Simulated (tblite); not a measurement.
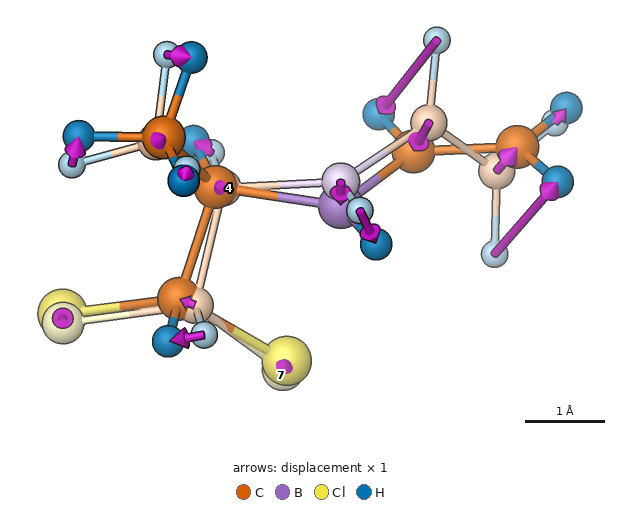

A relaxation of C₅H₉BCl₂. The starting structure is drawn faded, the final one solid; purple arrows show the displacements, at their true length. The two geometries are superimposed by the best rigid fit.

Style: ball-and-stick. Shown at a tilt.

These are results of GFN2-xTB geometry optimisation, gas phase (tblite), not measurements. 

Q: Which element moves most?

A: Hydrogen: up to 2.02 Å, against 0.72 Å for carbon.

Q: Describe the change and its energy.

A: The energy falls by 10.4 kcal/mol in 171 geometry steps. The largest move after the best rigid fit is that of an H atom, 2.02 Å. Largest moves by element: H 2.02 Å, C 0.72 Å, Cl 0.50 Å, B 0.44 Å. Near-neighbour distances that change, for instance: B–Cl 3.005 → 2.371 Å, C–H 1.131 → 1.091 Å, C–Cl 1.762 → 1.799 Å, C–C 1.543 → 1.515 Å. Bond angles that change, for instance: B–C–C 105.5° → 117.3°, C–C–H 106.0° → 113.1°, C–C–H 114.7° → 108.2°. Among other motions, groups turn about B–C by about 95°, C–C by about 25°. Cost: 2.5 s on 1 thread of Arm Neoverse N1, with other jobs on the host.
